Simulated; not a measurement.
Consider Ti$_{2}$C$_{5}$.

Input file:

```
crystal:
  lattice:
    - [2.6357859393, 0.0019395137, -0.0109635786]
    - [-0.0032563489, 4.3384946944, -0.0400468343]
    - [-1.2922686244, -1.0495642252, 6.1829201784]
  atoms:
    - { symbol: Ti, position: [0.5814464066, 0.7987007875, 0.6627686403] }
    - { symbol: Ti, position: [0.4185535934, 0.2012992125, 0.3372313597] }
    - { symbol: C, position: [0.2435877377, 0.9123784021, 0.9871812931] }
    - { symbol: C, position: [0.2505086985, 0.5786433588, 0.00103239] }
    - { symbol: C, position: [0.7564122623, 0.0876215979, 0.0128187069] }
    - { symbol: C, position: [0.7494913015, 0.4213566412, 0.99896761] }
    - { symbol: C, position: [0.0, 0.0, 0.5] }
basis:
  ecutwfc: 420
kpoints:
  mp_grid: { grid: [12, 8, 6] }
  band_path:
    path:
      - [[0.0, 0.0, 0.0], [0.0, 0.5, 0.0]]
      - [[-0.5, 0.0, 0.5], [0.0, 0.0, 0.0], [0.0, 0.0, 0.5]]
      - [[0.5, -0.5, 0.0], [0.0, 0.0, 0.0], [0.5, 0.0, 0.0]]
      - [[0.0, -0.5, 0.5], [0.0, 0.0, 0.0], [0.5, 0.5, -0.5]]
    npoints: 14
hamiltonian:
  xc: pbe
scf:
  occupations: { method: gaussian, width: 0.1 }
  n_extra_bands: 17
output:
  forces: true
  stress: true
  eigenvalues: true
  populations: true
  dos: { projected: true, de: 0.02, nscf_kmesh: { grid: [15, 10, 8] } }
  bader: true
  write_density: true
  write_potential: true
  elf: true
  volumetric_format: npy
```

Run with:

```sh
dft run input.yaml --threads 1 --pin off --max-ram 2560MiB --backend cpu --events-out ev --progress --plain --runs-dir out
```

Below, planes, directions and counts refer to the conventional cell (a = 12.53 Å, b = 2.64 Å, c = 4.34 Å, α = 90.00°, β = 100.16°, γ = 90.01°).

Space group C2/m (the run itself found P-1); a generated structure, not necessarily the stable one; computed without spin polarisation.

All numbers below come from DFT PBE, scalar-relativistic, plane waves, PAW.

Predict the valence pseudo-density and electron localisation function between the atoms.

Answer. C–C (1.47 Å): ρ is about 1.8 e/Å³ halfway; the ELF peaks at about 0.95 between the atoms.
C–C (1.52 Å): the density is about 1.6 e/Å³ at the midpoint; the ELF peaks at about 0.90 between the atoms.
Bader's partition of the density gives Ti +1.26 and C −1.54 to −0.13 e.

How much charge does the calculation move between the atoms?

Answer. Electrons move from Ti towards C. Bader charges: Ti +1.26 and C −1.54 to −0.13 e.

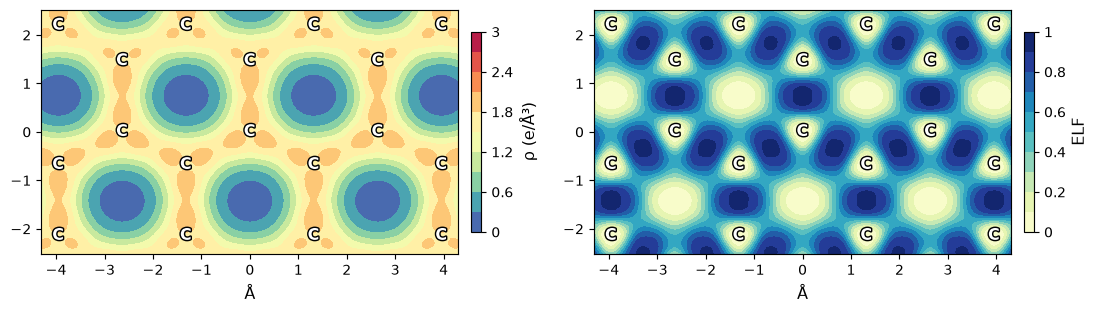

Computed valence pseudo-density and electron localisation function on the (100) plane of the conventional cell, in this order. 

Core electrons are frozen (PAW), and the valence fields are smoothed inside the atomic spheres.

Run time: the PBE single point behind this (7 atoms in its input) took 5.2 min of wall time on one thread of Intel Xeon Platinum 8259CL (Skylake/Cascade Lake), with a peak memory of 1.2 GiB. The host was shared, and the program was a development build.
